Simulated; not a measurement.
## Geometry relaxation of Zn

- system: Zn (P6₃/mmc, 2 atoms in the cell)
- method: DFT PBE, scalar-relativistic, plane waves, PAW, no spin polarisation

Figures and captions count atoms from 1; the log counts them from 0 in places.

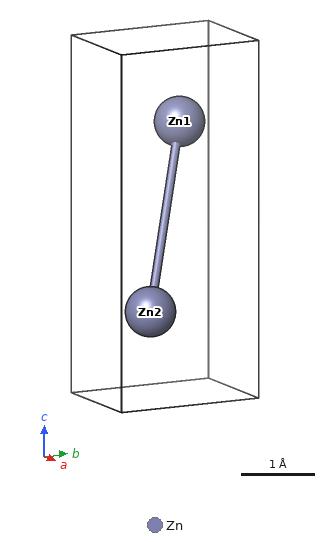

**Figure 1.** The starting structure (ball-and-stick view of the cell of the calculation, seen slightly off an axis; atoms are numbered from 1 in the order of the input). Near neighbours in the crystal (not all of them lie inside the picture): Zn has 12 Zn at 2.66 to 2.91 Å.

Key numbers

| quantity | value |
| --- | --- |
| outcome | converged |
| space group (tolerance 0.01 Å) | P6₃/mmc (194) |
| electrons treated | 24 |
| free energy | −6638.0572 eV |
| Fermi energy | 11.195 eV |
| gap on the k-point mesh | none (metallic) |
| pressure | 0.00 GPa |
| final volume | 30.09 Å³ |
| largest force (length of the vector) at the end | under 0.001 eV/Å |
| final cell | a = 2.675 Å, b = 2.675 Å, c = 4.855 Å, α = 90.00°, β = 90.00°, γ = 120.00° |
| hardware | 8 threads of Arm Neoverse V1, 24 GiB of memory available, shared host |
| wall time | 2.3 s (CPU time 15 s) |
| peak memory | 0.4 GiB |

The input
```yaml
crystal:
  lattice:
    - [2.66, 0.0, 0.0]
    - [-1.33, 2.3036275741, 0.0]
    - [0.0, 0.0, 4.93696]
  atoms:
    - { symbol: Zn, position: [0.3333333333, 0.6666666667, 0.75] }
    - { symbol: Zn, position: [0.6666666667, 0.3333333333, 0.25] }
basis:
  ecutwfc: 420
  ecutrho_ratio: 4
kpoints:
  mp_grid: { grid: [14, 14, 8] }
hamiltonian:
  xc: pbe
scf:
  occupations: { method: gaussian, width: 0.05 }
output:
  forces: true
  stress: true
  eigenvalues: true
relax:
  f_tol: 0.01
  max_steps: 60
  cell: { stress_tol: 0.04 }
```

Command:
```bash
dft run input.yaml --threads 8 --pin off --max-ram 15360MiB --backend cpu --events-out ev --progress --plain --runs-dir out
```

Log
```
Engine: dft, aarch64-unknown-linux-gnu
Pseudopotentials: kind: paw
Pseudopotential: Zn, paw, valence charge 12, recommended cutoff 420 eV (normal), Zn.paw
Functional definition: PBE
  parameter kappa = 0.804
  parameter beta = 0.06672455060314922
  exchange = pbe_x(kappa = kappa, mu = beta*pi^2/3)
  correlation = pbe_c(beta = beta)
Crystal: 2 atoms, lattice volume = 30.252 Å³
Basis set: ecut = 420 eV, 587 PW (Γ), exchange–correlation on 36×36×72 points (8 copies of the dense FFT grid, shifted against one another)
Bands: 16, of which v1, the nominal top of the filled ones, is band 12 counted from 1 (11 counted from 0)
Symmetry: 24 space group operations
Space group: P63/mmc (ITA 194), of the structure as read, at distance tolerance 3.1e-5 Å
k-points: 120 of 1568
Non-local potential: Zn, projectors of the file, l = 0: 2, l = 1: 2, l = 2: 3, l = 3: 1
PAW form: soft (Blöchl's): semilocal exchange-correlation on the pseudo side does not see the compensation charge
PAW one-centre angular grid: Zn, 590 points (default); XC on 64 Gauss nodes
Initial density: superposition of atomic densities (neutral atoms: chi_scale 0, normalization atom), corrected by the library's trained network
Initial wavefunctions: pseudopotential atomic-orbital guess
Functional: x = pbe(κ = 0.804, μ = 0.2195149727645171), c = pbe(β = 0.06672455060314922)
SCF iter   1: F=—  HF=-6638.053725 eV  |F-HF|=—  |Δ(HF+E_count)|=         —  Δρ=1.16e-3  dr2=2.71e-4  ethr=1.77e-3  ⟨swp⟩=5.2  Hψ=9521  notcnv=0
preconditioner: auto → none  [insulator: Δε(μ)=0.078 eV  Ē_g=13.121 eV  σ=0.050 eV  W_gap=0.59  n_scr=4 (ndim 8)  ℏωp=33.1 eV  f_vac=0.000  D(μ)=0.43/eV (n_scr^D=2)  ε∞_Penn≈7.4]
SCF iter   2: F=—  HF=-6638.053885 eV  |F-HF|=—  |Δ(HF+E_count)|=   1.60e-4  Δρ=6.93e-4  dr2=9.36e-5  ethr=1.13e-6  ⟨swp⟩=2.3  Hψ=4357  notcnv=0
SCF iter   3: F=—  HF=-6638.053880 eV  |F-HF|=—  |Δ(HF+E_count)|=   5.17e-6  Δρ=3.54e-4  dr2=1.85e-5  ethr=3.90e-7  ⟨swp⟩=2.0  Hψ=3330  notcnv=0
SCF iter   4: F=—  HF=-6638.053887 eV  |F-HF|=—  |Δ(HF+E_count)|=   6.77e-6  Δρ=1.43e-4  dr2=2.85e-6  ethr=7.69e-8  ⟨swp⟩=2.2  Hψ=3363  notcnv=0
iter 5 did not close the SCF: its close was put off for the readings that it lacked (scf_convergence_deferred on its scf_iter line)
SCF iter   5: F=-6638.053888 eV  HF=-6638.053888 eV  |F-HF|=4.66e-8  |Δ(HF+E_count)|=   8.43e-7  Δρ=1.59e-5  dr2=2.99e-8  ethr=1.19e-8  ⟨swp⟩=2.0  Hψ=3342  notcnv=0
SCF iter   6: F=-6638.053888 eV  HF=-6638.053888 eV  |F-HF|=4.70e-10  |Δ(HF+E_count)|=   5.50e-8  Δρ=2.04e-6  dr2=6.36e-10  ethr=1.25e-10  ⟨swp⟩=2.8  Hψ=7680  notcnv=0
SCF 1 converged in 6 iterations: F = -6638.053888 eV  dr2 = 6.36e-10
  greatest PAW one-centre occupation: 0.981 electrons in one spin orbital (limit 2), on the Zn atom at site 1 (counted from 0), in its partial waves of l = 2
relax step   1: F+E_penalty+E_count = -6638.05388764 eV  Δ(F+E_penalty+E_count) = +0.000e0 eV  max|allowed force component| = 2.961e-16 eV/Å  Δτ_max = 0.0000 Å  P = -0.016 GPa  Ω = 30.252 Å³  (6 SCF iters, dr2 threshold 1.00e-7 eV, accepted)
Crystal: 2 atoms, lattice volume = 30.076 Å³
Basis set: ecut = 420 eV, 575 PW (Γ), exchange–correlation on 36×36×72 points (8 copies of the dense FFT grid, shifted against one another)
Initial density: handed on by an earlier stage of this run
Initial wavefunctions: those handed on with the density
iter 1 solved again at ethr=5.95e-7 eV; its pass at ethr=3.10e-3 eV (dr2=1.43e-4 eV) is discarded
SCF iter   1: F=—  HF=-6638.056942 eV  |F-HF|=—  |Δ(HF+E_count)|=         —  Δρ=6.25e-4  dr2=1.43e-4  ethr=5.95e-7  ⟨swp⟩=2.2  Hψ=13590  notcnv=0
preconditioner: auto → none  [insulator: Δε(μ)=0.089 eV  Ē_g=13.133 eV  σ=0.050 eV  W_gap=0.77  n_scr=4 (ndim 8)  ℏωp=33.2 eV  f_vac=0.000  D(μ)=0.34/eV (n_scr^D=2)  ε∞_Penn≈7.4]
SCF iter   2: F=—  HF=-6638.056910 eV  |F-HF|=—  |Δ(HF+E_count)|=   3.23e-5  Δρ=3.35e-4  dr2=2.46e-5  ethr=5.94e-7  ⟨swp⟩=2.7  Hψ=3406  notcnv=0
SCF iter   3: F=—  HF=-6638.056906 eV  |F-HF|=—  |Δ(HF+E_count)|=   4.09e-6  Δρ=1.65e-4  dr2=6.69e-6  ethr=1.02e-7  ⟨swp⟩=2.0  Hψ=3211  notcnv=0
SCF iter   4: F=-6638.056903 eV  HF=-6638.056903 eV  |F-HF|=1.11e-8  |Δ(HF+E_count)|=   2.48e-6  Δρ=2.85e-5  dr2=9.77e-8  ethr=8.33e-10  ⟨swp⟩=4.4  Hψ=10469  notcnv=0
SCF 2 converged in 4 iterations: F = -6638.056903 eV  dr2 = 9.77e-8
relax step   2: F+E_penalty+E_count = -6638.05690325 eV  Δ(F+E_penalty+E_count) = -3.016e-3 eV  max|allowed force component| = 9.252e-17 eV/Å  Δτ_max = 0.0000 Å  P = +0.140 GPa  Ω = 30.076 Å³  energy of the carried Pulay correction = +1.445e-4 eV  (4 SCF iters, dr2 threshold 2.00e-7 eV, accepted)
Crystal: 2 atoms, lattice volume = 30.092 Å³
iter 1 solved again at ethr=1.35e-7 eV; its pass at ethr=3.10e-3 eV (dr2=3.25e-5 eV) is discarded
SCF iter   1: F=—  HF=-6638.057396 eV  |F-HF|=—  |Δ(HF+E_count)|=         —  Δρ=3.85e-4  dr2=3.45e-5  ethr=1.35e-7  ⟨swp⟩=3.0  Hψ=13917  notcnv=0
preconditioner: auto → none  [insulator: Δε(μ)=0.061 eV  Ē_g=13.117 eV  σ=0.050 eV  W_gap=0.50  n_scr=4 (ndim 8)  ℏωp=33.2 eV  f_vac=0.000  D(μ)=0.57/eV (n_scr^D=2)  ε∞_Penn≈7.4]
SCF iter   2: F=—  HF=-6638.057390 eV  |F-HF|=—  |Δ(HF+E_count)|=   6.27e-6  Δρ=1.46e-4  dr2=5.14e-6  ethr=1.35e-7  ⟨swp⟩=2.0  Hψ=3069  notcnv=0
SCF iter   3: F=—  HF=-6638.057389 eV  |F-HF|=—  |Δ(HF+E_count)|=   8.85e-7  Δρ=1.12e-4  dr2=2.26e-6  ethr=2.14e-8  ⟨swp⟩=2.0  Hψ=3327  notcnv=0
SCF iter   4: F=-6638.057389 eV  HF=-6638.057389 eV  |F-HF|=5.06e-9  |Δ(HF+E_count)|=   5.45e-7  Δρ=1.01e-5  dr2=1.20e-8  ethr=8.33e-10  ⟨swp⟩=4.0  Hψ=9164  notcnv=0
SCF 3 converged in 4 iterations: F = -6638.057389 eV  dr2 = 1.20e-8
relax step   3: F+E_penalty+E_count = -6638.05738877 eV  Δ(F+E_penalty+E_count) = -4.855e-4 eV  max|allowed force component| = 8.327e-17 eV/Å  Δτ_max = 0.0000 Å  P = -0.001 GPa  Ω = 30.092 Å³  energy of the carried Pulay correction = +1.527e-4 eV  (4 SCF iters, dr2 threshold 2.00e-7 eV, accepted)
Initial wavefunctions: pseudopotential atomic-orbital guess (no wavefunctions were taken with the density)
iter 1 solved again at ethr=4.39e-8 eV; its pass at ethr=3.10e-3 eV (dr2=1.05e-5 eV) is discarded
SCF iter   1: F=—  HF=-6638.057238 eV  |F-HF|=—  |Δ(HF+E_count)|=         —  Δρ=2.97e-5  dr2=5.88e-8  ethr=4.39e-8  ⟨swp⟩=3.0  Hψ=15251  notcnv=0
preconditioner: auto → none  [insulator: Δε(μ)=0.062 eV  Ē_g=13.115 eV  σ=0.050 eV  W_gap=0.51  n_scr=4 (ndim 8)  ℏωp=33.2 eV  f_vac=0.000  D(μ)=0.57/eV (n_scr^D=2)  ε∞_Penn≈7.4]
SCF iter   2: F=—  HF=-6638.057237 eV  |F-HF|=—  |Δ(HF+E_count)|=   5.88e-7  Δρ=1.97e-5  dr2=3.93e-8  ethr=2.45e-10  ⟨swp⟩=2.0  Hψ=3355  notcnv=0
SCF iter   3: F=—  HF=-6638.057237 eV  |F-HF|=—  |Δ(HF+E_count)|=   3.80e-8  Δρ=1.11e-5  dr2=2.02e-8  ethr=1.64e-10  ⟨swp⟩=2.0  Hψ=3364  notcnv=0
SCF iter   4: F=—  HF=-6638.057237 eV  |F-HF|=—  |Δ(HF+E_count)|=   1.08e-8  Δρ=9.01e-7  dr2=8.25e-11  ethr=8.40e-11  ⟨swp⟩=2.0  Hψ=3227  notcnv=0
SCF iter   5: F=-6638.057237 eV  HF=-6638.057237 eV  |F-HF|=1.09e-11  |Δ(HF+E_count)|=  2.33e-10  Δρ=2.26e-7  dr2=6.03e-12  ethr=1.00e-12  ⟨swp⟩=6.0  Hψ=9474  notcnv=0
SCF 4 converged in 5 iterations: F = -6638.057237 eV  dr2 = 6.03e-12
relax step   4: F+E_penalty+E_count = -6638.05723745 eV  Δ(F+E_penalty+E_count) = +1.513e-4 eV  max|allowed force component| = 4.626e-17 eV/Å  Δτ_max = 0.0000 Å  P = -0.002 GPa  Ω = 30.092 Å³  stress off target by 2.56e-2 GPa  SCF on the basis re-selected at this cell (its energy is not comparable with the rows above)  (5 SCF iters)
```

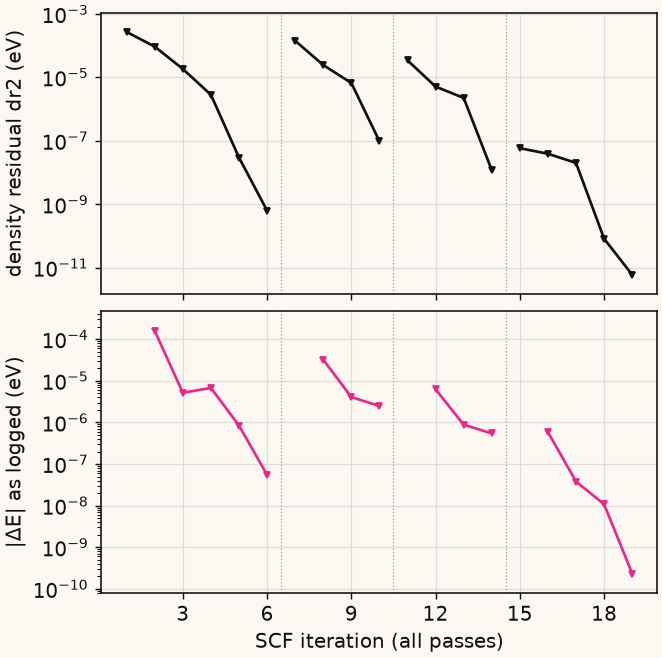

**Figure 2.** Convergence of the self-consistent field: density residual dr2 and size of the energy change against the SCF iteration. The dotted lines part the SCF passes of the relaxation: geometry steps, rejected trials and re-solves on a re-selected basis. The passes take 6, 4, 4 and 5 iterations.

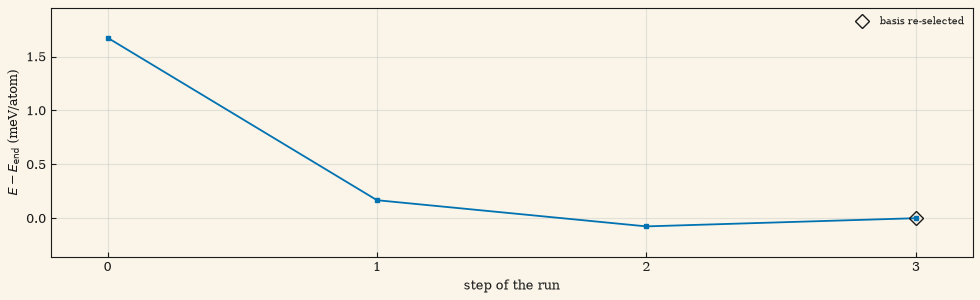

**Figure 3.** Progress of the relaxation, step by step (the first geometry is step 0 here and step 1 in the log).

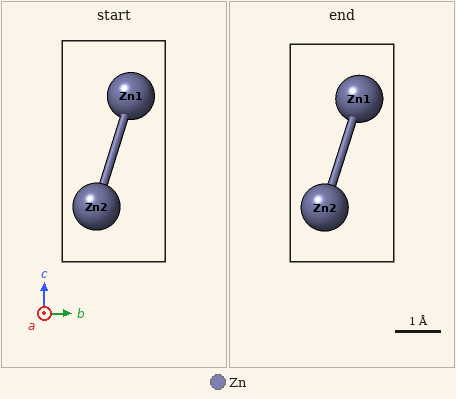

**Figure 4.** Before (left) and after (right) the relaxation, at one scale (ball-and-stick view of the cell of the calculation, along the a axis). No atom moves by more than 0.005 Å relative to the cell. The volume changes by −0.5 %, with a = b 2.660 → 2.675 Å (+0.6 %), c 4.937 → 4.855 Å (−1.7 %). Among the contacts that change: Zn1–Zn2 2.907 → 2.877 Å, Zn1–Zn1 2.660 → 2.675 Å. The space group stays P6_3/mmc (No. 194). Over 2 geometry steps the energy falls by 1.8 meV per atom. All forces vanish by symmetry, so only the cell relaxes. The pressure goes from −0.02 to 0.00 GPa. A last SCF at the same geometry on a re-selected plane-wave basis shifts the energy by +0.1 meV per atom. (Atoms are counted from 1 in the order of the input.)

```
basis re-selected at this cell: Δ(F+E_penalty+E_count) = +1.513e-4 eV, ΔP = -0.001 GPa vs the last step (what re-selecting the basis moved, of the pressure what is left beyond the Pulay correction that the steps carried, after the strain that the cell walked since its last selection, with what the two solves' SCF thresholds leave and, on support functions, any second-order correction that the steps lacked; it is no measure of the basis error at this ecutwfc). This SCF's stress stands 2.56e-2 GPa from its target on what of the cell is left free (relax.cell.stress_tol is 4.00e-2 GPa) and its largest allowed force component is 4.63e-17 eV/Å (relax.f_tol is 1.00e-2 eV/Å): within both
SCF converged after 5 iterations
Free energy (F): -6638.057237 eV
Harris-Foulkes:  -6638.057237 eV  (|F-HF|=1.09e-11)
Internal energy: -6638.056529 eV  (E = F + TS)
E sigma→0 (E₀):  -6638.056883 eV
Entropy (-TS):   -0.000709 eV (-0.354 meV/atom)
Fermi energy:    11.194627 eV
--- Per-component energies (eV) ---
  E_band       = 101.005591
  E_kinetic    = 262.045872
  E_local      = -3055.414724  (includes V_loc(G=0)·N_el)
  E_nonlocal   = 1221.006293
  E_hartree    = 1281.037221
  E_xc         = -275.519928
  E_vxc        = -105.367513  (∫ρ·V_xc dr)
  E_paw        = -3649.519680  (= ΣΔE_a)
  E_vpaw       = -783.338200  (= ΣTr[D̂ρ^β])
  E_aug_tail   = -0.000721  (compensation charges beyond the density's cutoff)
  E_ewald      = -2421.690862
  E_smearing   = -0.000709  (= −TS)
  E_closure    = -0.000000  (closes the sum)
  Σ components = -6638.057237   (vs F -6638.057237, Δ=0.00e0)
--- Forces (eV/Å), atoms counted from 1 ---
  atom   1  Zn     0.00000000     0.00000000     0.00000000
  atom   2  Zn    -0.00000000     0.00000000     0.00000000
  max |Σ_I F_I| component: 3.70e-17 eV/Å
--- Stress (GPa, compression-positive) ---
       -0.015447       0.000000       0.000000
       -0.000000      -0.015447       0.000000
        0.000000       0.000000       0.025574
  P = ⅓ Tr σ = -0.0018 GPa (-0.018 kbar)
--- Band table (eV; the first three rows and the last of 120) ---
  k-point 0: bands = ["0.7278", "2.6232", "3.3333", "3.5406", "3.5406", "3.5976", "3.5976", "3.8952", "3.8952", "4.1323", "4.1323", "7.6258", "8.4530", "25.6116", "28.2365", "28.2365"]
  k-point 1: bands = ["0.8271", "2.6152", "3.3331", "3.5383", "3.5383", "3.5922", "3.5922", "3.9086", "3.9086", "4.1265", "4.1265", "6.4311", "9.8600", "23.9308", "28.3346", "28.3346"]
  k-point 2: bands = ["1.1179", "2.5753", "3.3407", "3.5349", "3.5349", "3.5783", "3.5783", "3.9440", "3.9440", "4.1087", "4.1087", "5.1413", "11.8012", "21.3266", "28.6232", "28.6232"]
  k-point 119: bands = ["3.2210", "3.2210", "3.3719", "3.3719", "3.5718", "3.5718", "3.7901", "3.7901", "4.1368", "4.1368", "11.5765", "11.5765", "12.5823", "12.5823", "14.2495", "14.2495"]
--- Relaxed structure (3 steps of the walk, 3 accepted, 1 SCFs on fresh bases) ---
  F+E_penalty+E_count = -6638.05723745 eV   max|allowed force component| = 4.626e-17 eV/Å   (the final SCF, on the basis selected at the relaxed cell)
  cell:  # Å, volume = 30.0916 Å³
    - [2.675225771902196, 0.0, 0.0]
    - [-1.337612885951098, 2.316813479326136, 0.0]
    - [0.0, 0.0, 4.855052060647885]
  atoms:
    - { symbol: Zn, position: [0.33333333333333337, 0.6666666666666667, 0.7500000000000001] }
    - { symbol: Zn, position: [0.6666666666666667, 0.33333333333333337, 0.25] }
```

Trajectory as extended XYZ (Å, eV, eV/Å), 4 frames, from step=1 to step=4
```
2
Lattice="2.6600 0.0000 0.0000 -1.3300 2.3036 0.0000 0.0000 0.0000 4.9370" Properties=species:S:1:pos:R:3:forces:R:3 step=1 energy=-6638.05389 pressure_GPa=-0.02
Zn    0.0000    1.5358    3.7027    0.0000   0.0000   0.0000
Zn    1.3300    0.7679    1.2342    0.0000   0.0000   0.0000
2
Lattice="2.6668 0.0000 0.0000 -1.3334 2.3095 0.0000 0.0000 0.0000 4.8833" Properties=species:S:1:pos:R:3:forces:R:3 step=2 energy=-6638.05690 pressure_GPa=0.14
Zn    0.0000    1.5397    3.6625    0.0000   0.0000   0.0000
Zn    1.3334    0.7698    1.2208    0.0000   0.0000   0.0000
2
Lattice="2.6752 0.0000 0.0000 -1.3376 2.3168 0.0000 0.0000 0.0000 4.8551" Properties=species:S:1:pos:R:3:forces:R:3 step=3 energy=-6638.05739 pressure_GPa=-0.00
Zn    0.0000    1.5445    3.6413    0.0000   0.0000   0.0000
Zn    1.3376    0.7723    1.2138    0.0000   0.0000   0.0000
2
Lattice="2.6752 0.0000 0.0000 -1.3376 2.3168 0.0000 0.0000 0.0000 4.8551" Properties=species:S:1:pos:R:3:forces:R:3 step=4 energy=-6638.05724 pressure_GPa=-0.00
Zn    0.0000    1.5445    3.6413    0.0000   0.0000   0.0000
Zn    1.3376    0.7723    1.2138    0.0000   0.0000   0.0000
```
